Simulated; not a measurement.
## Scatterers in a linear Tc chain

Wanted: T(E), conductance and thermopower of the chain with each of a few defects.

Method: DFT PBEsol, plane waves, PAW; relaxation of a chain's period, in the first sound run; inputs show where later runs differ.

**1. Set-up**

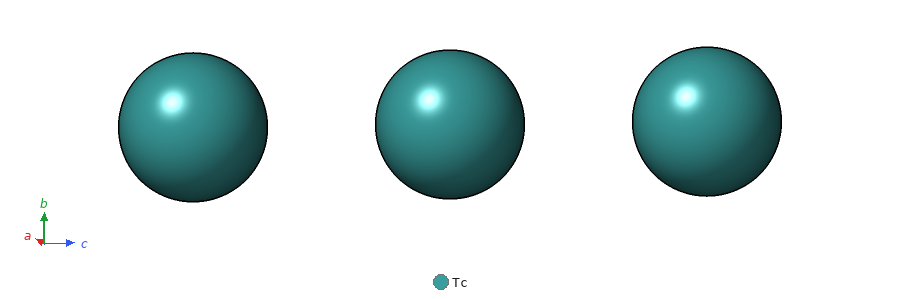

The starting structure, seen from the side, with the c axis across the page (technetium teal). 1×1×2 cells are drawn. Some periodic images of atoms are drawn too.

The cell holds 1 atom: 1 Tc. Cell: a = 7.500 Å, b = 7.500 Å, c = 2.734 Å, α = 90.0°, β = 90.0°, γ = 90.0°. Vacuum lies along a and b. The structure's axis is c.

**2. The relaxed wire**

Band widths follow the bond lengths, so the chain is relaxed first. The atoms and the third cell vector are free; the box across stays fixed as vacuum. Moments are seeded so that a magnetic state can form if it lies lower. A Fermi-Dirac smearing is set since the result may be a metal. The pressure printed is a third of the stress's trace over the whole box, vacuum included; only the stress along the axis is relaxed.

Input file input.yaml:

```yaml
crystal:
  lattice:
    - [7.5, 0.0, 0.0]
    - [0.0, 7.5, 0.0]
    - [0.0, 0.0, 2.7342]
  atoms:
    - { symbol: Tc, position: [0.5, 0.5, 0.0], spin: 2.0 }
magnetization:
  spin_polarized: true
kpoints:
  mp_grid: { grid: [1, 1, 30] }
scf:
  occupations: { method: fermi_dirac, width: 0.05 }
hamiltonian:
  xc: pbesol
relax:
  cell: { fix: [a, b, alpha, beta, gamma] }
  max_steps: 60
```

Launch:

```bash
> dft run input.yaml --threads 4 --pin off --max-ram 8192MiB --backend cpu --events-out ev --progress --plain --runs-dir out
```

Numbers of over 12 decimals in the logs are rounded to 6 here.

The log of the run:

```text
Engine: dft, x86_64-unknown-linux-gnu
Pseudopotentials: kind: paw
Pseudopotential: Tc, paw, valence charge 15, recommended cutoff 500 eV (normal), Tc.paw
Functional definition: PBEsol
  exchange = pbesol_x
  correlation = pbesol_c
Crystal: 1 atoms, lattice volume = 153.799 Å³
Basis set: ecut = 500 eV, 3865 PW (Γ), exchange–correlation on 120×120×40 points (8 copies of the dense FFT grid, shifted against one another)
Bands: 13, of which v1, the nominal top of the filled ones, is band 8 counted from 1 (7 counted from 0)
Symmetry: 16 space group operations
Space group: P4/mmm (ITA 123), of the structure as read, at distance tolerance 5.4e-5 Å
Magnetic group: BNS 123.339 (UNI 999), of the structure as read, at distance tolerance 5.4e-5 Å
k-points: 16 of 30
Non-local potential: Tc, projectors of the file, l = 0: 3, l = 1: 3, l = 2: 2, l = 3: 2
PAW form: soft (Blöchl's): semilocal exchange-correlation on the pseudo side does not see the compensation charge
PAW frozen core: Tc, regenerated for the run's functional, and the local potential with it (the file was generated under x = pbe(κ = 0.804, μ = 0.219515), c = pbe(β = 0.066725))
PAW one-centre angular grid: Tc, 590 points (default); XC on 64 Gauss nodes
Initial density: superposition of atomic densities (neutral atoms: chi_scale 0, normalization atom)
Starting moments: Σ|m| = 2 μB on 1 of 1 site
Initial wavefunctions: pseudopotential atomic-orbital guess
Functional: x = pbesol(κ = 0.804, μ = 0.123457), c = pbesol(β = 0.046)
SCF iter   1: F=—  HF=-5331.494321 eV  |F-HF|=—  |Δ(HF+E_count)|=         —  Δρ=1.89e-2 (↑1.75e-2 ↓1.89e-2)  dr2=1.29e0  dr2_m=3.33e-1  M=2.537 μB ∫|m|=2.537 μB  β_m=0.30  ethr=3.10e-3  ⟨swp⟩=5.6  Hψ=2248  notcnv=0
Mixer restart at iter 1: flushing history
preconditioner: auto → LDOS  [metal: Δε(μ)=0.060 eV  Ē_g=4.716 eV  σ=0.050 eV  W_gap=0.29  n_scr=12 (ndim 8)  ℏωp=7.9 eV  f_vac=0.616  D(μ)=4.31/eV (n_scr^D=20)]
spin=Collinear: LDOS preconditioning applied to the charge; magnetization (m = ρ↑ − ρ↓) channel mixes plain (no charge-response kernel on spin).
SCF iter   2: F=—  HF=-5331.591769 eV  |F-HF|=—  |Δ(HF+E_count)|=   9.74e-2  Δρ=1.33e-2 (↑1.28e-2 ↓1.33e-2)  dr2=6.67e-1  dr2_m=1.76e-1  M=2.665 μB ∫|m|=2.665 μB  β_m=0.65  ethr=3.10e-3  ⟨swp⟩=2.2  Hψ=840  notcnv=0  defer=2
SCF iter   3: F=—  HF=-5331.774429 eV  |F-HF|=—  |Δ(HF+E_count)|=   1.83e-1  Δρ=5.72e-3 (↑5.72e-3 ↓5.16e-3)  dr2=5.99e-2  dr2_m=3.28e-2  M=3.212 μB ∫|m|=3.212 μB  β_m=0.82  ethr=3.10e-3  ⟨swp⟩=2.9  Hψ=815  notcnv=0  defer=2
SCF iter   4: F=—  HF=-5331.908019 eV  |F-HF|=—  |Δ(HF+E_count)|=         —  Δρ=5.86e-3 (↑5.86e-3 ↓4.35e-3)  dr2=2.58e-2  dr2_m=3.20e-2  M=3.741 μB ∫|m|=3.741 μB  β_m=0.82  ethr=3.99e-4  ⟨swp⟩=3.4  Hψ=1046  notcnv=0  defer=4
Mixer restart at iter 4: flushing history
SCF iter   5: F=—  HF=-5331.904303 eV  |F-HF|=—  |Δ(HF+E_count)|=   3.72e-3  Δρ=1.88e-3 (↑1.88e-3 ↓1.10e-3)  dr2=3.31e-3  dr2_m=2.79e-3  M=3.780 μB ∫|m|=3.780 μB  β_m=0.91  ethr=1.72e-4  ⟨swp⟩=2.6  Hψ=774  notcnv=0  defer=4
SCF iter   6: F=—  HF=-5331.904486 eV  |F-HF|=—  |Δ(HF+E_count)|=   1.83e-4  Δρ=5.72e-4 (↑5.72e-4 ↓2.60e-4)  dr2=8.58e-4  dr2_m=1.55e-4  M=3.814 μB ∫|m|=3.814 μB  β_m=0.90  ethr=2.20e-5  ⟨swp⟩=2.2  Hψ=637  notcnv=0  defer=4
SCF iter   7: F=—  HF=-5331.904426 eV  |F-HF|=—  |Δ(HF+E_count)|=   5.95e-5  Δρ=1.39e-4 (↑1.39e-4 ↓1.18e-4)  dr2=2.33e-5  dr2_m=1.79e-5  M=3.814 μB ∫|m|=3.814 μB  β_m=0.95  ethr=5.72e-6  ⟨swp⟩=2.2  Hψ=727  notcnv=0  defer=4
SCF iter   8: F=—  HF=-5331.904444 eV  |F-HF|=—  |Δ(HF+E_count)|=   1.77e-5  Δρ=2.47e-5 (↑2.47e-5 ↓2.07e-5)  dr2=3.41e-6  dr2_m=4.54e-8  M=3.813 μB ∫|m|=3.813 μB  β_m=0.92  ethr=1.56e-7  ⟨swp⟩=2.5  Hψ=794  notcnv=0  defer=4
SCF iter   9: F=—  HF=-5331.904445 eV  |F-HF|=—  |Δ(HF+E_count)|=   5.55e-7  Δρ=4.45e-6 (↑4.45e-6 ↓2.65e-6)  dr2=7.40e-8  dr2_m=6.89e-9  M=3.813 μB ∫|m|=3.813 μB  β_m=0.96  ethr=2.28e-8  ⟨swp⟩=2.2  Hψ=633  notcnv=0  defer=4
SCF iter  10: F=-5331.904445 eV  HF=-5331.904445 eV  |F-HF|=1.49e-9  |Δ(HF+E_count)|=   5.61e-8  Δρ=1.22e-6 (↑1.22e-6 ↓4.20e-7)  dr2=2.16e-9  dr2_m=8.19e-10  M=3.813 μB ∫|m|=3.813 μB  ethr=4.93e-10  ⟨swp⟩=2.2  Hψ=1375  notcnv=0
SCF 1 converged in 10 iterations: F = -5331.904445 eV  dr2 = 2.16e-9
  greatest PAW one-centre occupation: 0.990 electrons in one spin orbital (limit 2), on the Tc atom at site 0 (counted from 0), in its partial waves of l = 0
relax step   1: F+E_penalty+E_count = -5331.90444482 eV  Δ(F+E_penalty+E_count) = +0.000e0 eV  max|allowed force component| = 0.000e0 eV/Å  Δτ_max = 0.0000 Å  P = -1.582 GPa  Ω = 153.799 Å³  fix = [a, b, alpha, beta, gamma]  reactions: a -0.142, b -0.142 GPa  (10 SCF iters, dr2 threshold 1.00e-7 eV, accepted)
Crystal: 1 atoms, lattice volume = 146.301 Å³
Basis set: ecut = 500 eV, 3745 PW (Γ), exchange–correlation on 120×120×40 points (8 copies of the dense FFT grid, shifted against one another)
Initial density: handed on by an earlier stage of this run
Starting moments: Σ|m| = 2 μB on 1 of 1 site; this step starts from the density that it was given
Initial wavefunctions: those handed on with the density
iter 1 solved again at ethr=1.08e-4 eV; its pass at ethr=3.10e-3 eV (dr2=1.62e-2 eV) is discarded
SCF iter   1: F=—  HF=-5332.137912 eV  |F-HF|=—  |Δ(HF+E_count)|=         —  Δρ=6.79e-3 (↑6.79e-3 ↓4.44e-3)  dr2=1.70e-2  dr2_m=3.74e-2  M=3.462 μB ∫|m|=3.462 μB  β_m=0.30  ethr=1.08e-4  ⟨swp⟩=1.0  Hψ=2923  notcnv=0
preconditioner: auto → LDOS  [metal: Δε(μ)=0.061 eV  Ē_g=5.072 eV  σ=0.050 eV  W_gap=0.29  n_scr=12 (ndim 8)  ℏωp=8.1 eV  f_vac=0.660  D(μ)=2.43/eV (n_scr^D=12)]
spin=Collinear: LDOS preconditioning applied to the charge; magnetization (m = ρ↑ − ρ↓) channel mixes plain (no charge-response kernel on spin).
SCF iter   2: F=—  HF=-5332.129391 eV  |F-HF|=—  |Δ(HF+E_count)|=   8.52e-3  Δρ=4.76e-3 (↑4.76e-3 ↓3.22e-3)  dr2=7.57e-3  dr2_m=1.90e-2  M=3.457 μB ∫|m|=3.457 μB  β_m=0.65  ethr=1.08e-4  ⟨swp⟩=2.2  Hψ=542  notcnv=0
SCF iter   3: F=—  HF=-5332.122492 eV  |F-HF|=—  |Δ(HF+E_count)|=   6.90e-3  Δρ=5.21e-4 (↑5.21e-4 ↓3.65e-4)  dr2=1.85e-4  dr2_m=1.93e-4  M=3.425 μB ∫|m|=3.425 μB  β_m=0.75  ethr=5.05e-5  ⟨swp⟩=2.3  Hψ=769  notcnv=0
SCF iter   4: F=—  HF=-5332.122750 eV  |F-HF|=—  |Δ(HF+E_count)|=   2.58e-4  Δρ=1.45e-4 (↑1.45e-4 ↓1.05e-4)  dr2=3.63e-5  dr2_m=1.34e-5  M=3.412 μB ∫|m|=3.412 μB  β_m=0.87  ethr=1.24e-6  ⟨swp⟩=2.5  Hψ=757  notcnv=0
[...]
relax step   5: F+E_penalty+E_count = -5332.91277276 eV  Δ(F+E_penalty+E_count) = -2.820e-1 eV  max|allowed force component| = 0.000e0 eV/Å  Δτ_max = 0.0000 Å  P = -1.293 GPa  Ω = 123.808 Å³  energy of the carried Pulay correction = +6.096e-4 eV  fix = [a, b, alpha, beta, gamma]  reactions: a -0.222, b -0.222 GPa  (12 SCF iters, dr2 threshold 1.00e-7 eV, accepted)
[...]
relax step   6: F+E_penalty+E_count = -5332.86487683 eV  Δ(F+E_penalty+E_count) = +4.790e-2 eV  max|allowed force component| = 0.000e0 eV/Å  Δτ_max = 0.0000 Å  P = +1.965 GPa  Ω = 116.310 Å³  energy of the carried Pulay correction = +7.750e-4 eV  fix = [a, b, alpha, beta, gamma]  (8 SCF iters, dr2 threshold 1.00e-7 eV, rejected (line search))
[...]
relax step   7: F+E_penalty+E_count = -5332.94666351 eV  Δ(F+E_penalty+E_count) = -3.389e-2 eV  max|allowed force component| = 0.000e0 eV/Å  Δτ_max = 0.0000 Å  P = -0.341 GPa  Ω = 121.174 Å³  energy of the carried Pulay correction = +6.670e-4 eV  fix = [a, b, alpha, beta, gamma]  reactions: a -0.224, b -0.224 GPa  (10 SCF iters, accepted)
[...]
relax step   8: F+E_penalty+E_count = -5332.94750719 eV  Δ(F+E_penalty+E_count) = -8.437e-4 eV  max|allowed force component| = 0.000e0 eV/Å  Δτ_max = 0.0000 Å  P = -0.125 GPa  Ω = 120.645 Å³  energy of the carried Pulay correction = +6.786e-4 eV  fix = [a, b, alpha, beta, gamma]  reactions: a -0.225, b -0.225 GPa  (7 SCF iters, dr2 threshold 1.00e-7 eV, accepted)
[...]
relax step   9: F+E_penalty+E_count = -5332.94751982 eV  Δ(F+E_penalty+E_count) = -1.263e-5 eV  max|allowed force component| = 0.000e0 eV/Å  Δτ_max = 0.0000 Å  P = -0.150 GPa  Ω = 120.705 Å³  energy of the carried Pulay correction = +6.773e-4 eV  fix = [a, b, alpha, beta, gamma]  reactions: a -0.225, b -0.225 GPa  (6 SCF iters, dr2 threshold 1.40e-8 eV, accepted)
Basis set: ecut = 500 eV, 3055 PW (Γ), exchange–correlation on 120×120×32 points (8 copies of the dense FFT grid, shifted against one another)
Initial wavefunctions: pseudopotential atomic-orbital guess (no wavefunctions were taken with the density)
iter 1 solved again at ethr=1.42e-7 eV; its pass at ethr=3.10e-3 eV (dr2=2.13e-5 eV) is discarded
SCF iter   1: F=—  HF=-5332.947256 eV  |F-HF|=—  |Δ(HF+E_count)|=         —  Δρ=3.53e-5 (↑3.53e-5 ↓3.53e-5)  dr2=1.00e-6  dr2_m=7.79e-12  M=-0.000 μB ∫|m|=0.000 μB  β_m=0.65  ethr=1.42e-7  ⟨swp⟩=3.8  Hψ=3666  notcnv=0
preconditioner: auto → Resta (q_TF=auto, 1.927 Å⁻¹)  ε∞=2.9  [insulator: Δε(μ)=0.229 eV  Ē_g=6.560 eV  σ=0.050 eV  W_gap=0.74  n_scr=20 (ndim 8)  ℏωp=8.9 eV  f_vac=0.661  D(μ)=1.44/eV (n_scr^D=8)  ε∞_Penn≈2.9  vacuum switching on, ρ_ref=3.1e-3 e/Å³]
spin=Collinear: Resta preconditioning applied to the charge; magnetization (m = ρ↑ − ρ↓) channel mixes plain (no charge-response kernel on spin).
SCF iter   2: F=—  HF=-5332.947256 eV  |F-HF|=—  |Δ(HF+E_count)|=   7.73e-7  Δρ=1.26e-5 (↑1.26e-5 ↓1.26e-5)  dr2=1.26e-7  dr2_m=1.89e-12  M=-0.000 μB ∫|m|=0.000 μB  β_m=0.51  ethr=6.69e-9  ⟨swp⟩=2.8  Hψ=648  notcnv=0
SCF iter   3: F=—  HF=-5332.947256 eV  |F-HF|=—  |Δ(HF+E_count)|=   4.99e-7  Δρ=6.43e-6 (↑6.42e-6 ↓6.43e-6)  dr2=4.38e-8  dr2_m=8.54e-13  M=-0.000 μB ∫|m|=0.000 μB  β_m=0.75  ethr=8.40e-10  ⟨swp⟩=2.1  Hψ=528  notcnv=0
SCF iter   4: F=—  HF=-5332.947256 eV  |F-HF|=—  |Δ(HF+E_count)|=   3.39e-7  Δρ=1.42e-6 (↑1.41e-6 ↓1.42e-6)  dr2=1.38e-8  dr2_m=1.06e-13  M=-0.000 μB ∫|m|=0.000 μB  β_m=0.88  ethr=2.92e-10  ⟨swp⟩=2.9  Hψ=644  notcnv=0
SCF iter   5: F=—  HF=-5332.947257 eV  |F-HF|=—  |Δ(HF+E_count)|=   3.04e-8  Δρ=3.48e-7 (↑3.48e-7 ↓3.46e-7)  dr2=6.77e-10  dr2_m=1.64e-14  M=0.000 μB ∫|m|=0.000 μB  β_m=0.92  ethr=9.18e-11  ⟨swp⟩=2.0  Hψ=622  notcnv=0
SCF iter   6: F=—  HF=-5332.947256 eV  |F-HF|=—  |Δ(HF+E_count)|=   2.85e-8  Δρ=7.93e-8 (↑7.93e-8 ↓7.81e-8)  dr2=2.53e-11  dr2_m=7.50e-16  M=-0.000 μB ∫|m|=0.000 μB  β_m=0.96  ethr=4.51e-12  ⟨swp⟩=2.1  Hψ=624  notcnv=0
SCF iter   7: F=—  HF=-5332.947256 eV  |F-HF|=—  |Δ(HF+E_count)|=  9.37e-11  Δρ=1.47e-8 (↑1.42e-8 ↓1.47e-8)  dr2=2.62e-12  dr2_m=1.92e-16  M=-0.000 μB ∫|m|=0.000 μB  β_m=0.98  ethr=1.00e-12  ⟨swp⟩=2.0  Hψ=514  notcnv=0
SCF iter   8: F=-5332.947256 eV  HF=-5332.947256 eV  |F-HF|=0.00e0  |Δ(HF+E_count)|=  3.64e-12  Δρ=2.54e-9 (↑2.47e-9 ↓2.54e-9)  dr2=5.72e-14  dr2_m=2.61e-18  M=-0.000 μB ∫|m|=0.000 μB  ethr=1.00e-12  ⟨swp⟩=3.9  Hψ=1494  notcnv=0
the starting moments were not kept: the SCF closed with an absolute magnetisation of 3.2e-9 μB, where they sum to 2 μB in size (1 site). That is at most 0.1 of that sum. Measured as dr2_m measures the in/out step, that magnetisation stands 3.7e-18 eV from none, at or under the dr2_threshold of 1.0e-11 eV: it is no larger than a step whose dr2_m would equal this threshold.
SCF 10 converged in 8 iterations: F = -5332.947256 eV  dr2 = 5.72e-14
relax step  10: F+E_penalty+E_count = -5332.94725648 eV  Δ(F+E_penalty+E_count) = +2.633e-4 eV  max|allowed force component| = 0.000e0 eV/Å  Δτ_max = 0.0000 Å  P = -0.151 GPa  Ω = 120.705 Å³  fix = [a, b, alpha, beta, gamma]  reactions: a -0.225, b -0.225 GPa  stress off target by 2.64e-3 GPa on what of the cell is left free  SCF on the basis re-selected at this cell (its energy is not comparable with the rows above)  (8 SCF iters)
basis re-selected at this cell: Δ(F+E_penalty+E_count) = +2.633e-4 eV, ΔP = -0.001 GPa vs the last step (what re-selecting the basis moved, of the pressure what is left beyond the Pulay correction that the steps carried, after the strain that the cell walked since its last selection, with what the two solves' SCF thresholds leave and, on support functions, any second-order correction that the steps lacked; it is no measure of the basis error at this ecutwfc). The dense FFT grid was sized anew with the basis: this SCF ran on 60×60×16 points, the steps before it on 60×60×20, so part of this shift can come from that change (see relax.cell in the input reference). [rest of the remark cut]
SCF converged after 8 iterations
Magnetization: -0.0000 μB (7.5000 up, 7.5000 down)
Absolute magnetization: 0.0000 μB (∫|ρ↑−ρ↓|, with the PAW one-centre terms)
Spin contamination: 0.0000 ħ² per cell (⟨S²⟩ above its minimum at these occupations)
Per-site moments (μB) at R_I (Å): [(-1.8317072059793876e-9, 0.885173)]
Free energy (F): -5332.947256 eV
Harris-Foulkes:  -5332.947256 eV  (|F-HF|=0.00e0)
Internal energy: -5332.934816 eV  (E = F + TS)
E sigma→0 (E₀):  -5332.941036 eV
Entropy (-TS):   -0.012440 eV (-12.440 meV/atom)
Fermi energy:    -1.647640 eV
--- Per-component energies (eV) ---
  E_band       = -404.023332
  E_kinetic    = 627.295066
  E_local      = -4153.099324  (includes V_loc(G=0)·N_el)
  E_nonlocal   = 289.661006
  E_hartree    = 1621.751170
  E_xc         = -234.400615
  E_vxc        = -289.352251  (∫ρ·V_xc dr)
  E_paw        = -3219.983786  (= ΣΔE_a)
  E_vpaw       = -122.030175  (= ΣTr[D̂ρ^β])
  E_aug_tail   = -0.000012  (compensation charges beyond the density's cutoff)
  E_ewald      = -264.385167
  E_core_change = 0.226845  (= ΣΔE_core)
  E_smearing   = -0.012440  (= −TS)
  E_closure    = -0.000000  (closes the sum)
  Σ components = -5332.947256   (vs F -5332.947256, Δ=0.00e0)
--- Forces (eV/Å), atoms counted from 1 ---
  atom   1  Tc     0.00000000     0.00000000     0.00000000
  max |Σ_I F_I| component: 3.79e-29 eV/Å
--- Stress (GPa, compression-positive) ---
       -0.225498       0.000000       0.000000
        0.000000      -0.225498       0.000000
        0.000000       0.000000      -0.002636
  P = ⅓ Tr σ = -0.1512 GPa (-1.512 kbar)
--- Relaxed structure (9 steps of the walk, 8 accepted, 1 SCFs on fresh bases) ---
  F+E_penalty+E_count = -5332.94725648 eV   max|allowed force component| = 0.000e0 eV/Å   (the final SCF, on the basis selected at the relaxed cell)
  cell:  # Å, volume = 120.7054 Å³
    - [7.5, 0.0, 0.0]
    - [0.0, 7.5, 0.0]
    - [0.0, 0.0, 2.145874]
  atoms:
    - { symbol: Tc, position: [0.5, 0.5, 0.0] }
```

Elapsed: 6.4 s, on 4 threads of AMD EPYC 9R45, shared host; peak memory 0.53 GiB.

Relaxation path:

```
step  energy less that of the first step (eV)  largest force component (eV/Å)  pressure (GPa)  volume (Å³)
   1                                   0.0000                          0.0000           -1.58       153.80
   2                                  -0.2184                          0.0000           -1.71       146.30
   3                                  -0.4808                          0.0000           -2.02       138.80
   4                                  -0.7263                          0.0000           -1.52       131.31
   5                                  -1.0083                          0.0000           -1.29       123.81
   6                                  -0.9604                          0.0000            1.96       116.31
   7                                  -1.0422                          0.0000           -0.34       121.17
   8                                  -1.0431                          0.0000           -0.12       120.64
   9                                  -1.0431                          0.0000           -0.15       120.71
 10*                                  -1.0428                          0.0000           -0.15       120.71
```

Relaxation steps marked * repeat the geometry before them on a plane-wave basis chosen anew for their cell, so energy and pressure can jump there. Relaxation step 6 was tried and not accepted.

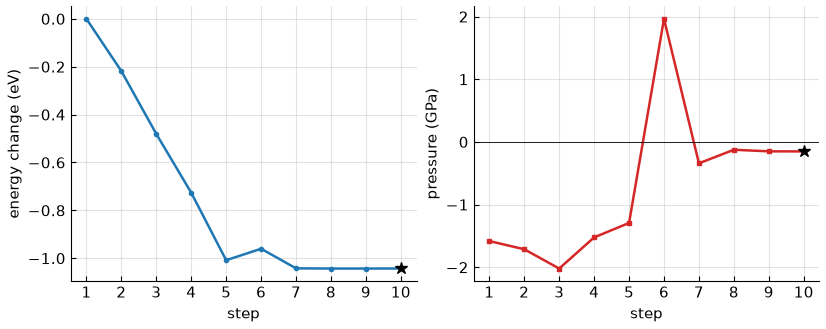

Energy and pressure along the relaxation. Stars mark steps on a basis chosen anew.

```
cell as run  before  after   change
      c (Å)   2.734  2.146  -21.5 %
```

Final coordinates:

```
Tc
1.0
     7.50000    0.00000    0.00000
     0.00000    7.50000    0.00000
     0.00000    0.00000    2.14587
Tc
1
Cartesian
  3.7500 3.7500 0.0000
```

This step gave:

* energy at zero smearing: -5332.9410 eV
* cell length along the wire: 2.146 Å

The cell's length comes to 2.146 Å with no moment. That is -22 % against the start, more than a small adjustment.

The cell shrank by 21.5 % in its periodic edges.

(Continued in part 2 of 7.)

[Logs are printed without paths, hosts, clocks, repeated set-up lines and the standing remarks that a program may print on its own settings, such as how far it seeks lower states.]

[Hosts, paths, dates, database ids (printed as entryN), source tags and the programs' standing remarks are cut or masked in the printed files.]
